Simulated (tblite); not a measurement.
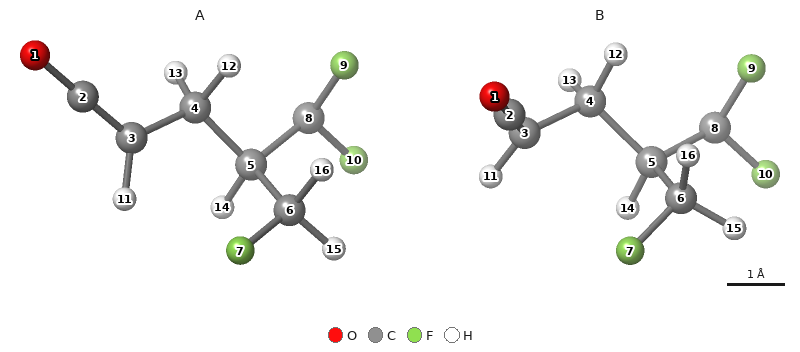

Two geometries of C6H6F3O (multiplicity 2), drawn at one scale. One is the start of a relaxation, the other its converged end. A ball-and-stick model, seen at a tilt.

Theory: tblite 0.8.0, GFN2-xTB geometry optimisation, gas phase. 

Question: Which one is relaxed?

Answer: Structure B is the relaxed one. After 130 geometry steps the energy has fallen by 0.833 eV. The largest move after the best rigid fit is that of O1, 1.52 Å. Largest moves by element: O 1.52 Å, H 1.08 Å, C 0.66 Å, F 0.41 Å. Among the contacts that change: O1–C2 1.261 → 1.162 Å, C4–H13 1.140 → 1.092 Å, C4–C5 1.501 → 1.543 Å, C3–C4 1.463 → 1.504 Å. Among the angles between lasting bonds that change: F9–C8–F10 116.0° → 109.1°, H15–C6–H16 104.9° → 110.6°, H12–C4–H13 103.2° → 108.2°. Among other motions, groups turn about C3–C4 by about 60°. Cost: 0.68 s on 1 thread of Arm Neoverse V2, on a shared host.
